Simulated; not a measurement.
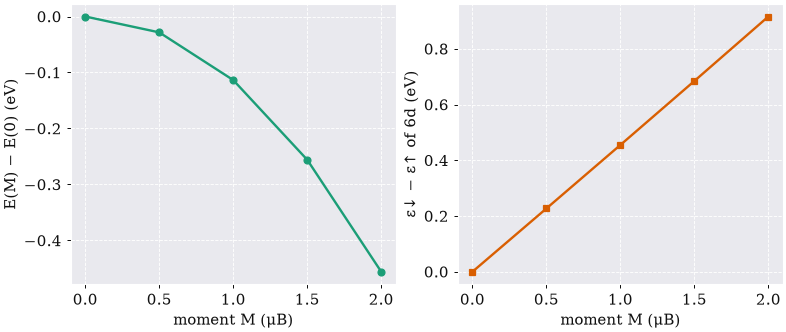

For Th in [Rn] 6d2 7s2, the spin moment of the 6d shell is fixed at a series of values. All numbers are computed, not measured: scalar-relativistic Kohn-Sham, PBEsol, spin-polarised, spherical densities, finite nucleus (the in-house radial solver). The plot shows the energy and the exchange splitting.

Question: What is the spin-polarisation energy, and which exchange integral follows?

Answer: The energy falls with the moment, to −0.456 eV at M = 2 μB, the largest moment run, in line with Hund's first rule (at fractional spins the functional's fractional-spin error adds to the fall). A fit E = −I M²/4 gives an exchange integral I of about 0.46 eV, and the exchange splitting grows nearly in proportion to M, to 0.916 eV (0.46 eV per μB).

Timing: 5 timed runs behind this took 0.3 to 0.37 s of wall time each (median 0.34 s), on one thread (processor not recorded).
